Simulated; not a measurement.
**Molecular dynamics, with input and output: AlNH$_{5}$ClO (part 1 of 3)**

- system: AlNH$_{5}$ClO
- method: RKS PBE0/def2-SVP

It belongs to a series of runs on one base structure; here: dynamics from the highest image of the converged band. Figures and captions count atoms from 1; the log counts them from 0 in places.

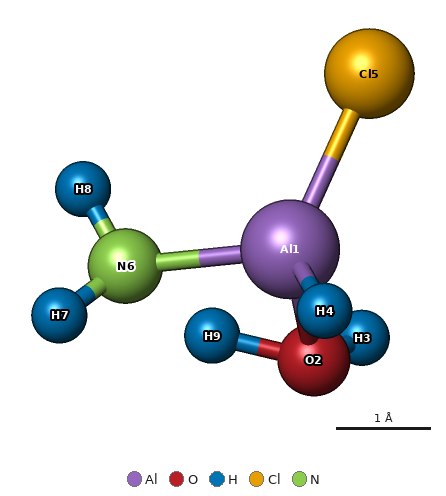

**Figure 1.** The structure as given in the input (ball-and-stick view, seen at a tilt; atoms are numbered from 1 in the order of the input). Sticks mark near contacts.

### Input file
```yaml
crystal:
  periodic: [false, false, false]
  atoms:
    - { symbol: Al, position_ang: [0.097805, 0.372296, 0.050964] }
    - { symbol: O, position_ang: [-0.209668, -0.016106, 1.900069] }
    - { symbol: H, position_ang: [-1.035177, -0.387382, 2.232803] }
    - { symbol: H, position_ang: [1.433003, -0.259473, -0.499559] }
    - { symbol: Cl, position_ang: [-1.7451, 0.035899, -0.970995] }
    - { symbol: "N", position_ang: [0.135928, 2.098871, 0.839677] }
    - { symbol: H, position_ang: [1.00928, 2.615421, 0.926249] }
    - { symbol: H, position_ang: [-0.59351, 2.763444, 0.586727] }
    - { symbol: H, position_ang: [-0.175365, 1.102529, 1.868364] }
basis:
  gaussian: { orbitals: def2-SVP }
hamiltonian:
  xc: pbe0
md:
  timestep: 0.5
  n_steps: 200
  ensemble: nve
  temperature: 300.0
  initial_velocities: maxwell_boltzmann
  seed: 9660
```

Run as:
```bash
dft run input.yaml --threads 2 --pin off --max-ram 3072MiB --backend cpu --events-out ev --progress --plain --runs-dir out
```

### Log
```
Engine: dft, aarch64-unknown-linux-gnu
Functional definition: PBE0
  parameter a = 0.25
  parameter kappa = 0.804
  parameter beta = 0.06672455060314922
  exchange = (1 - a)*pbe_x(kappa = kappa, mu = beta*pi^2/3) + a*exact_x
  correlation = pbe_c(beta = beta)
916 factors; integrals over basis functions are off by at most 3.6e-4 eV
mean field evaluation 1: about -22714.9704 eV, gradient 6.0e1 eV
mean field evaluation 2: about -22708.7930 eV, gradient 8.0e1 eV
mean field evaluation 4: about -22721.7843 eV, gradient 1.8e0 eV
mean field evaluation 8: about -22721.8044 eV, gradient 1.8e-1 eV
mean field -22721.80450807 eV, -835.0109142795 hartree, gradient 4.2e-5 eV, S^2 0.000000; 0 other end points of the search recorded, 0 dependent functions left out
the calculation of the forces begins
reference -22721.80453569 eV, -835.0109152942 hartree; 25, 25 occupied and 64, 64 virtual orbitals, 916 factors
md step     0: t =     0.00 fs  T =   300.0 K  F+E_penalty+E_count = -22721.80450807 eV  E_kin = 0.271446 eV  conserved = -22721.53306208 eV  (25 SCF iters)
these checks for a lower state are left out or cut short: starts, cluster_reference, orbital_swaps, neighbouring_geometries, increment
916 factors; integrals over basis functions are off by at most 3.7e-4 eV
mean field evaluation 16: about -22721.7781 eV, gradient 1.2e0 eV
mean field -22721.79497052 eV, -835.0105637807 hartree, gradient 7.1e-6 eV, S^2 0.000000; 0 other end points of the search recorded, 0 dependent functions left out
the calculation of the forces begins
reference -22721.79499808 eV, -835.0105647936 hartree; 25, 25 occupied and 64, 64 virtual orbitals, 916 factors
md step     1: t =     0.50 fs  T =   289.6 K  F+E_penalty+E_count = -22721.79497052 eV  E_kin = 0.262062 eV  conserved = -22721.53290827 eV  (28 SCF iters)
[... from here on the SCF iterations and repeated set-up lines of each step are left out, up to the last step ...]
md step     2: t =     1.00 fs  T =   262.5 K  F+E_penalty+E_count = -22721.76976564 eV  E_kin = 0.237516 eV  conserved = -22721.53224933 eV  (28 SCF iters)
md step     3: t =     1.50 fs  T =   229.9 K  F+E_penalty+E_count = -22721.73942144 eV  E_kin = 0.208042 eV  conserved = -22721.53137911 eV  (28 SCF iters)
md step     4: t =     2.00 fs  T =   206.2 K  F+E_penalty+E_count = -22721.71739564 eV  E_kin = 0.186584 eV  conserved = -22721.53081136 eV  (29 SCF iters)
md step     5: t =     2.50 fs  T =   200.6 K  F+E_penalty+E_count = -22721.71237460 eV  E_kin = 0.181472 eV  conserved = -22721.53090283 eV  (25 SCF iters)
md step     6: t =     3.00 fs  T =   211.6 K  F+E_penalty+E_count = -22721.72303611 eV  E_kin = 0.191495 eV  conserved = -22721.53154063 eV  (30 SCF iters)
md step     7: t =     3.50 fs  T =   229.2 K  F+E_penalty+E_count = -22721.73967547 eV  E_kin = 0.207416 eV  conserved = -22721.53225927 eV  (29 SCF iters)
md step     8: t =     4.00 fs  T =   241.4 K  F+E_penalty+E_count = -22721.75106417 eV  E_kin = 0.218422 eV  conserved = -22721.53264199 eV  (29 SCF iters)
md step     9: t =     4.50 fs  T =   241.2 K  F+E_penalty+E_count = -22721.75083097 eV  E_kin = 0.218261 eV  conserved = -22721.53256992 eV  (28 SCF iters)
md step    10: t =     5.00 fs  T =   229.2 K  F+E_penalty+E_count = -22721.73955948 eV  E_kin = 0.207382 eV  conserved = -22721.53217757 eV  (28 SCF iters)
md step    11: t =     5.50 fs  T =   211.4 K  F+E_penalty+E_count = -22721.72296774 eV  E_kin = 0.191279 eV  conserved = -22721.53168864 eV  (29 SCF iters)
md step    12: t =     6.00 fs  T =   195.9 K  F+E_penalty+E_count = -22721.70850624 eV  E_kin = 0.177209 eV  conserved = -22721.53129687 eV  (29 SCF iters)
md step    13: t =     6.50 fs  T =   189.1 K  F+E_penalty+E_count = -22721.70225457 eV  E_kin = 0.171132 eV  conserved = -22721.53112268 eV  (29 SCF iters)
md step    14: t =     7.00 fs  T =   194.2 K  F+E_penalty+E_count = -22721.70691446 eV  E_kin = 0.175704 eV  conserved = -22721.53121084 eV  (28 SCF iters)
md step    15: t =     7.50 fs  T =   209.4 K  F+E_penalty+E_count = -22721.72103835 eV  E_kin = 0.189502 eV  conserved = -22721.53153633 eV  (29 SCF iters)
md step    16: t =     8.00 fs  T =   229.2 K  F+E_penalty+E_count = -22721.73943222 eV  E_kin = 0.207422 eV  conserved = -22721.53201016 eV  (29 SCF iters)
md step    17: t =     8.50 fs  T =   245.5 K  F+E_penalty+E_count = -22721.75463620 eV  E_kin = 0.222151 eV  conserved = -22721.53248530 eV  (26 SCF iters)
md step    18: t =     9.00 fs  T =   250.4 K  F+E_penalty+E_count = -22721.75933566 eV  E_kin = 0.226560 eV  conserved = -22721.53277519 eV  (29 SCF iters)
md step    19: t =     9.50 fs  T =   239.4 K  F+E_penalty+E_count = -22721.74934041 eV  E_kin = 0.216639 eV  conserved = -22721.53270142 eV  (29 SCF iters)
md step    20: t =    10.00 fs  T =   214.5 K  F+E_penalty+E_count = -22721.72627245 eV  E_kin = 0.194076 eV  conserved = -22721.53219617 eV  (29 SCF iters)
md step    21: t =    10.50 fs  T =   184.5 K  F+E_penalty+E_count = -22721.69837387 eV  E_kin = 0.166951 eV  conserved = -22721.53142288 eV  (29 SCF iters)
md step    22: t =    11.00 fs  T =   162.4 K  F+E_penalty+E_count = -22721.67774900 eV  E_kin = 0.146966 eV  conserved = -22721.53078287 eV  (29 SCF iters)
md step    23: t =    11.50 fs  T =   158.6 K  F+E_penalty+E_count = -22721.67421003 eV  E_kin = 0.143532 eV  conserved = -22721.53067761 eV  (28 SCF iters)
md step    24: t =    12.00 fs  T =   174.8 K  F+E_penalty+E_count = -22721.68934882 eV  E_kin = 0.158182 eV  conserved = -22721.53116705 eV  (29 SCF iters)
md step    25: t =    12.50 fs  T =   203.1 K  F+E_penalty+E_count = -22721.71569114 eV  E_kin = 0.183792 eV  conserved = -22721.53189964 eV  (29 SCF iters)
md step    26: t =    13.00 fs  T =   231.5 K  F+E_penalty+E_count = -22721.74187547 eV  E_kin = 0.209458 eV  conserved = -22721.53241707 eV  (29 SCF iters)
md step    27: t =    13.50 fs  T =   250.9 K  F+E_penalty+E_count = -22721.75954834 eV  E_kin = 0.227061 eV  conserved = -22721.53248782 eV  (29 SCF iters)
md step    28: t =    14.00 fs  T =   259.6 K  F+E_penalty+E_count = -22721.76709505 eV  E_kin = 0.234921 eV  conserved = -22721.53217356 eV  (29 SCF iters)
md step    29: t =    14.50 fs  T =   262.2 K  F+E_penalty+E_count = -22721.76896866 eV  E_kin = 0.237272 eV  conserved = -22721.53169624 eV  (29 SCF iters)
md step    30: t =    15.00 fs  T =   266.5 K  F+E_penalty+E_count = -22721.77243421 eV  E_kin = 0.241148 eV  conserved = -22721.53128624 eV  (29 SCF iters)
md step    31: t =    15.50 fs  T =   279.5 K  F+E_penalty+E_count = -22721.78399474 eV  E_kin = 0.252887 eV  conserved = -22721.53110743 eV  (29 SCF iters)
md step    32: t =    16.00 fs  T =   304.5 K  F+E_penalty+E_count = -22721.80677873 eV  E_kin = 0.275539 eV  conserved = -22721.53124014 eV  (29 SCF iters)
md step    33: t =    16.50 fs  T =   339.9 K  F+E_penalty+E_count = -22721.83926156 eV  E_kin = 0.307573 eV  conserved = -22721.53168868 eV  (29 SCF iters)
md step    34: t =    17.00 fs  T =   378.9 K  F+E_penalty+E_count = -22721.87526119 eV  E_kin = 0.342873 eV  conserved = -22721.53238857 eV  (29 SCF iters)
md step    35: t =    17.50 fs  T =   411.0 K  F+E_penalty+E_count = -22721.90510829 eV  E_kin = 0.371914 eV  conserved = -22721.53319431 eV  (26 SCF iters)
md step    36: t =    18.00 fs  T =   424.7 K  F+E_penalty+E_count = -22721.91811927 eV  E_kin = 0.384272 eV  conserved = -22721.53384714 eV  (29 SCF iters)
md step    37: t =    18.50 fs  T =   411.9 K  F+E_penalty+E_count = -22721.90671062 eV  E_kin = 0.372739 eV  conserved = -22721.53397113 eV  (28 SCF iters)
md step    38: t =    19.00 fs  T =   374.3 K  F+E_penalty+E_count = -22721.87192769 eV  E_kin = 0.338704 eV  conserved = -22721.53322398 eV  (29 SCF iters)
md step    39: t =    19.50 fs  T =   327.4 K  F+E_penalty+E_count = -22721.82790149 eV  E_kin = 0.296232 eV  conserved = -22721.53166938 eV  (29 SCF iters)
md step    40: t =    20.00 fs  T =   298.2 K  F+E_penalty+E_count = -22721.79990170 eV  E_kin = 0.269809 eV  conserved = -22721.53009222 eV  (29 SCF iters)
md step    41: t =    20.50 fs  T =   312.2 K  F+E_penalty+E_count = -22721.81217320 eV  E_kin = 0.282527 eV  conserved = -22721.52964667 eV  (29 SCF iters)
md step    42: t =    21.00 fs  T =   376.2 K  F+E_penalty+E_count = -22721.87125031 eV  E_kin = 0.340419 eV  conserved = -22721.53083141 eV  (28 SCF iters)
md step    43: t =    21.50 fs  T =   471.0 K  F+E_penalty+E_count = -22721.95905543 eV  E_kin = 0.426126 eV  conserved = -22721.53292968 eV  (28 SCF iters)
md step    44: t =    22.00 fs  T =   562.1 K  F+E_penalty+E_count = -22722.04331516 eV  E_kin = 0.508641 eV  conserved = -22721.53467367 eV  (28 SCF iters)
md step    45: t =    22.50 fs  T =   619.9 K  F+E_penalty+E_count = -22722.09620095 eV  E_kin = 0.560923 eV  conserved = -22721.53527760 eV  (28 SCF iters)
md step    46: t =    23.00 fs  T =   632.0 K  F+E_penalty+E_count = -22722.10658125 eV  E_kin = 0.571814 eV  conserved = -22721.53476679 eV  (28 SCF iters)
md step    47: t =    23.50 fs  T =   604.4 K  F+E_penalty+E_count = -22722.08050125 eV  E_kin = 0.546868 eV  conserved = -22721.53363334 eV  (29 SCF iters)
md step    48: t =    24.00 fs  T =   554.7 K  F+E_penalty+E_count = -22722.03426456 eV  E_kin = 0.501865 eV  conserved = -22721.53239918 eV  (29 SCF iters)
md step    49: t =    24.50 fs  T =   503.0 K  F+E_penalty+E_count = -22721.98650572 eV  E_kin = 0.455109 eV  conserved = -22721.53139638 eV  (29 SCF iters)
md step    50: t =    25.00 fs  T =   466.5 K  F+E_penalty+E_count = -22721.95280893 eV  E_kin = 0.422056 eV  conserved = -22721.53075294 eV  (30 SCF iters)
md step    51: t =    25.50 fs  T =   456.3 K  F+E_penalty+E_count = -22721.94337929 eV  E_kin = 0.412907 eV  conserved = -22721.53047272 eV  (30 SCF iters)
md step    52: t =    26.00 fs  T =   477.6 K  F+E_penalty+E_count = -22721.96271120 eV  E_kin = 0.432183 eV  conserved = -22721.53052775 eV  (29 SCF iters)
md step    53: t =    26.50 fs  T =   529.4 K  F+E_penalty+E_count = -22722.00990258 eV  E_kin = 0.478986 eV  conserved = -22721.53091629 eV  (30 SCF iters)
md step    54: t =    27.00 fs  T =   604.6 K  F+E_penalty+E_count = -22722.07873911 eV  E_kin = 0.547074 eV  conserved = -22721.53166476 eV  (26 SCF iters)
md step    55: t =    27.50 fs  T =   690.5 K  F+E_penalty+E_count = -22722.15754030 eV  E_kin = 0.624775 eV  conserved = -22721.53276506 eV  (29 SCF iters)
md step    56: t =    28.00 fs  T =   768.8 K  F+E_penalty+E_count = -22722.22969196 eV  E_kin = 0.695618 eV  conserved = -22721.53407446 eV  (28 SCF iters)
md step    57: t =    28.50 fs  T =   819.0 K  F+E_penalty+E_count = -22722.27630251 eV  E_kin = 0.741069 eV  conserved = -22721.53523342 eV  (29 SCF iters)
md step    58: t =    29.00 fs  T =   824.9 K  F+E_penalty+E_count = -22722.28209041 eV  E_kin = 0.746426 eV  conserved = -22721.53566490 eV  (29 SCF iters)
md step    59: t =    29.50 fs  T =   784.1 K  F+E_penalty+E_count = -22722.24419829 eV  E_kin = 0.709435 eV  conserved = -22721.53476357 eV  (29 SCF iters)
md step    60: t =    30.00 fs  T =   716.3 K  F+E_penalty+E_count = -22722.18053310 eV  E_kin = 0.648081 eV  conserved = -22721.53245204 eV  (29 SCF iters)
md step    61: t =    30.50 fs  T =   662.2 K  F+E_penalty+E_count = -22722.12908309 eV  E_kin = 0.599156 eV  conserved = -22721.52992734 eV  (29 SCF iters)
md step    62: t =    31.00 fs  T =   662.4 K  F+E_penalty+E_count = -22722.12865304 eV  E_kin = 0.599354 eV  conserved = -22721.52929948 eV  (29 SCF iters)
md step    63: t =    31.50 fs  T =   726.2 K  F+E_penalty+E_count = -22722.18843492 eV  E_kin = 0.657075 eV  conserved = -22721.53136005 eV  (30 SCF iters)
md step    64: t =    32.00 fs  T =   821.1 K  F+E_penalty+E_count = -22722.27733172 eV  E_kin = 0.742959 eV  conserved = -22721.53437300 eV  (29 SCF iters)
md step    65: t =    32.50 fs  T =   897.9 K  F+E_penalty+E_count = -22722.34852716 eV  E_kin = 0.812415 eV  conserved = -22721.53611264 eV  (29 SCF iters)
md step    66: t =    33.00 fs  T =   924.1 K  F+E_penalty+E_count = -22722.37215124 eV  E_kin = 0.836178 eV  conserved = -22721.53597308 eV  (29 SCF iters)
md step    67: t =    33.50 fs  T =   896.9 K  F+E_penalty+E_count = -22722.34623299 eV  E_kin = 0.811547 eV  conserved = -22721.53468598 eV  (28 SCF iters)
md step    68: t =    34.00 fs  T =   833.7 K  F+E_penalty+E_count = -22722.28753509 eV  E_kin = 0.754390 eV  conserved = -22721.53314539 eV  (28 SCF iters)
md step    69: t =    34.50 fs  T =   758.7 K  F+E_penalty+E_count = -22722.21836660 eV  E_kin = 0.686511 eV  conserved = -22721.53185544 eV  (28 SCF iters)
md step    70: t =    35.00 fs  T =   693.3 K  F+E_penalty+E_count = -22722.15830387 eV  E_kin = 0.627321 eV  conserved = -22721.53098303 eV  (28 SCF iters)
md step    71: t =    35.50 fs  T =   652.5 K  F+E_penalty+E_count = -22722.12092235 eV  E_kin = 0.590364 eV  conserved = -22721.53055822 eV  (28 SCF iters)
md step    72: t =    36.00 fs  T =   643.6 K  F+E_penalty+E_count = -22722.11289321 eV  E_kin = 0.582306 eV  conserved = -22721.53058680 eV  (28 SCF iters)
md step    73: t =    36.50 fs  T =   666.1 K  F+E_penalty+E_count = -22722.13375705 eV  E_kin = 0.602697 eV  conserved = -22721.53105974 eV  (25 SCF iters)
md step    74: t =    37.00 fs  T =   712.0 K  F+E_penalty+E_count = -22722.17613518 eV  E_kin = 0.644210 eV  conserved = -22721.53192543 eV  (28 SCF iters)
md step    75: t =    37.50 fs  T =   766.6 K  F+E_penalty+E_count = -22722.22672500 eV  E_kin = 0.693650 eV  conserved = -22721.53307503 eV  (28 SCF iters)
md step    76: t =    38.00 fs  T =   811.2 K  F+E_penalty+E_count = -22722.26830064 eV  E_kin = 0.733972 eV  conserved = -22721.53432875 eV  (29 SCF iters)
md step    77: t =    38.50 fs  T =   826.2 K  F+E_penalty+E_count = -22722.28295364 eV  E_kin = 0.747586 eV  conserved = -22721.53536734 eV  (29 SCF iters)
md step    78: t =    39.00 fs  T =   797.9 K  F+E_penalty+E_count = -22722.25754474 eV  E_kin = 0.721936 eV  conserved = -22721.53560865 eV  (29 SCF iters)
md step    79: t =    39.50 fs  T =   727.6 K  F+E_penalty+E_count = -22722.19266522 eV  E_kin = 0.658331 eV  conserved = -22721.53433456 eV  (29 SCF iters)
md step    80: t =    40.00 fs  T =   641.6 K  F+E_penalty+E_count = -22722.11209251 eV  E_kin = 0.580497 eV  conserved = -22721.53159577 eV  (29 SCF iters)
md step    81: t =    40.50 fs  T =   585.9 K  F+E_penalty+E_count = -22722.05937917 eV  E_kin = 0.530117 eV  conserved = -22721.52926244 eV  (29 SCF iters)
md step    82: t =    41.00 fs  T =   596.4 K  F+E_penalty+E_count = -22722.06932091 eV  E_kin = 0.539596 eV  conserved = -22721.52972488 eV  (29 SCF iters)
md step    83: t =    41.50 fs  T =   665.4 K  F+E_penalty+E_count = -22722.13477864 eV  E_kin = 0.602062 eV  conserved = -22721.53271704 eV  (29 SCF iters)
md step    84: t =    42.00 fs  T =   746.3 K  F+E_penalty+E_count = -22722.21073320 eV  E_kin = 0.675235 eV  conserved = -22721.53549799 eV  (29 SCF iters)
md step    85: t =    42.50 fs  T =   792.0 K  F+E_penalty+E_count = -22722.25286116 eV  E_kin = 0.716616 eV  conserved = -22721.53624564 eV  (29 SCF iters)
md step    86: t =    43.00 fs  T =   784.9 K  F+E_penalty+E_count = -22722.24545176 eV  E_kin = 0.710175 eV  conserved = -22721.53527701 eV  (29 SCF iters)
md step    87: t =    43.50 fs  T =   735.7 K  F+E_penalty+E_count = -22722.19934654 eV  E_kin = 0.665641 eV  conserved = -22721.53370540 eV  (29 SCF iters)
md step    88: t =    44.00 fs  T =   667.7 K  F+E_penalty+E_count = -22722.13642152 eV  E_kin = 0.604122 eV  conserved = -22721.53229937 eV  (29 SCF iters)
md step    89: t =    44.50 fs  T =   603.7 K  F+E_penalty+E_count = -22722.07755275 eV  E_kin = 0.546221 eV  conserved = -22721.53133182 eV  (28 SCF iters)
md step    90: t =    45.00 fs  T =   560.1 K  F+E_penalty+E_count = -22722.03762749 eV  E_kin = 0.506807 eV  conserved = -22721.53082091 eV  (28 SCF iters)
md step    91: t =    45.50 fs  T =   545.9 K  F+E_penalty+E_count = -22722.02468675 eV  E_kin = 0.493972 eV  conserved = -22721.53071524 eV  (26 SCF iters)
md step    92: t =    46.00 fs  T =   563.1 K  F+E_penalty+E_count = -22722.04044174 eV  E_kin = 0.509473 eV  conserved = -22721.53096885 eV  (28 SCF iters)
md step    93: t =    46.50 fs  T =   607.1 K  F+E_penalty+E_count = -22722.08091478 eV  E_kin = 0.549353 eV  conserved = -22721.53156156 eV  (28 SCF iters)
md step    94: t =    47.00 fs  T =   667.9 K  F+E_penalty+E_count = -22722.13683000 eV  E_kin = 0.604336 eV  conserved = -22721.53249360 eV  (30 SCF iters)
md step    95: t =    47.50 fs  T =   729.6 K  F+E_penalty+E_count = -22722.19387624 eV  E_kin = 0.660147 eV  conserved = -22721.53372896 eV  (29 SCF iters)
md step    96: t =    48.00 fs  T =   772.2 K  F+E_penalty+E_count = -22722.23375928 eV  E_kin = 0.698712 eV  conserved = -22721.53504764 eV  (29 SCF iters)
md step    97: t =    48.50 fs  T =   776.3 K  F+E_penalty+E_count = -22722.23824725 eV  E_kin = 0.702410 eV  conserved = -22721.53583712 eV  (29 SCF iters)
md step    98: t =    49.00 fs  T =   733.4 K  F+E_penalty+E_count = -22722.19880302 eV  E_kin = 0.663634 eV  conserved = -22721.53516952 eV  (29 SCF iters)
md step    99: t =    49.50 fs  T =   659.5 K  F+E_penalty+E_count = -22722.12949930 eV  E_kin = 0.596767 eV  conserved = -22721.53273220 eV  (29 SCF iters)
md step   100: t =    50.00 fs  T =   595.8 K  F+E_penalty+E_count = -22722.06922066 eV  E_kin = 0.539133 eV  conserved = -22721.53008777 eV  (29 SCF iters)
md step   101: t =    50.50 fs  T =   583.2 K  F+E_penalty+E_count = -22722.05749394 eV  E_kin = 0.527736 eV  conserved = -22721.52975787 eV  (29 SCF iters)
md step   102: t =    51.00 fs  T =   626.8 K  F+E_penalty+E_count = -22722.09916378 eV  E_kin = 0.567116 eV  conserved = -22721.53204819 eV  (30 SCF iters)
md step   103: t =    51.50 fs  T =   691.3 K  F+E_penalty+E_count = -22722.16014418 eV  E_kin = 0.625502 eV  conserved = -22721.53464171 eV  (30 SCF iters)
md step   104: t =    52.00 fs  T =   733.7 K  F+E_penalty+E_count = -22722.19952008 eV  E_kin = 0.663832 eV  conserved = -22721.53568767 eV  (30 SCF iters)
md step   105: t =    52.50 fs  T =   731.9 K  F+E_penalty+E_count = -22722.19744097 eV  E_kin = 0.662202 eV  conserved = -22721.53523852 eV  (30 SCF iters)
md step   106: t =    53.00 fs  T =   688.3 K  F+E_penalty+E_count = -22722.15690774 eV  E_kin = 0.622768 eV  conserved = -22721.53413992 eV  (30 SCF iters)
```

The PBE0/def2-SVP dynamics run behind this (9 atoms in its input) took 6.9 min of wall time on 2 threads of Arm Neoverse V1, with a peak memory of 0.17 GiB. The host was shared with other jobs. The program was a development build.
